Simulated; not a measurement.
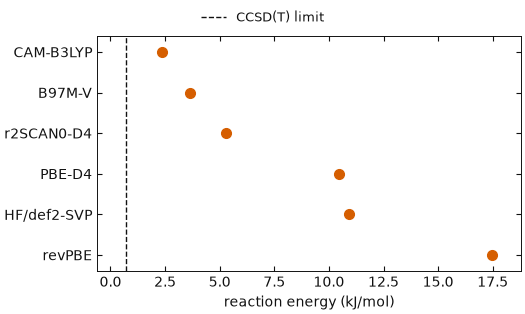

Electronic reaction energy of SiH₃Cl ([SiH3]Cl) + BH₂O₂Br (OB(O)Br) → BSiH₄O₂Br (OB(Br)O[SiH3]) + HCl (Cl) (SMILES in brackets) at several levels (functionals in def2-TZVPP unless a basis is named), isolated molecules at PBE0-D4 triple-zeta geometries, minima by their frequencies, no zero-point or thermal terms. The line is frozen-core CCSD(T) at the basis limit (MP2 extrapolated from triple and quadruple zeta, plus CCSD(T) less MP2 in a smaller set). No dispersion term is added to CAM-B3LYP and revPBE. The distance of HF/def2-SVP to the limit includes basis error.

What do zero-point energy and temperature add?

Zero-point change −10.2 kJ/mol; at 298.15 K and 1 bar the CCSD(T) limit plus thermal terms gives an enthalpy of reaction of −5.8 and a free energy of −4.8 kJ/mol (harmonic PBE0-D4 modes, ideal gas).

Give the values.

| level | kJ/mol | less CCSD(T) limit |
| --- | --- | --- |
| CAM-B3LYP | 2.4 | 1.6 |
| B97M-V | 3.6 | 2.9 |
| r2SCAN0-D4 | 5.3 | 4.6 |
| PBE-D4 | 10.5 | 9.7 |
| HF/def2-SVP | 10.9 | 10.2 |
| revPBE | 17.5 | 16.7 |
| CCSD(T) limit | 0.7 | 0.0 |

Note: no scalar relativity up to krypton; outer-core shells are correlated without core-valence functions, which makes the correlated values less sure; one conformer of each flexible molecule.
